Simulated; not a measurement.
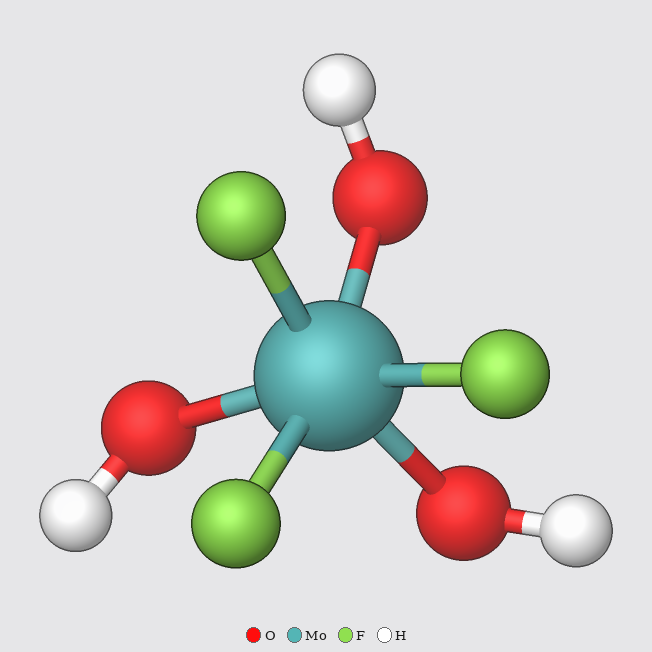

The species is neutral and a spin singlet. The geometry was computed by an optimisation with PBE0-D4/def2-TZVP. No frequency run is at hand to confirm it as a minimum. Program: an electronic-structure code.

Tabulate HOMO energy (eV), HOMO–LUMO gap (eV) at these levels: B3LYP-D4/def2-TZVPP; PBE-D4/def2-TZVPP; PBE0-D4/def2-TZVPP; r2SCAN-D4/def2-TZVPP; ωB97M-V/def2-TZVPP; ωB97X-V/def2-TZVPP.

```csv
level,HOMO energy (eV),HOMO–LUMO gap (eV)
B3LYP-D4/def2-TZVPP,−9.97,5.69
PBE-D4/def2-TZVPP,−8.44,3.89
PBE0-D4/def2-TZVPP,−10.24,6.19
r2SCAN-D4/def2-TZVPP,−8.89,4.23
ωB97M-V/def2-TZVPP,−12.65,10.71
ωB97X-V/def2-TZVPP,−12.70,10.78
```

Timing: 6 timed runs behind this took 2.7 to 8 s of wall time each (median 6.3 s), on one NVIDIA H100 GPU, with 2 threads of AMD EPYC 7R13. Shared hosts and GPUs; development build.
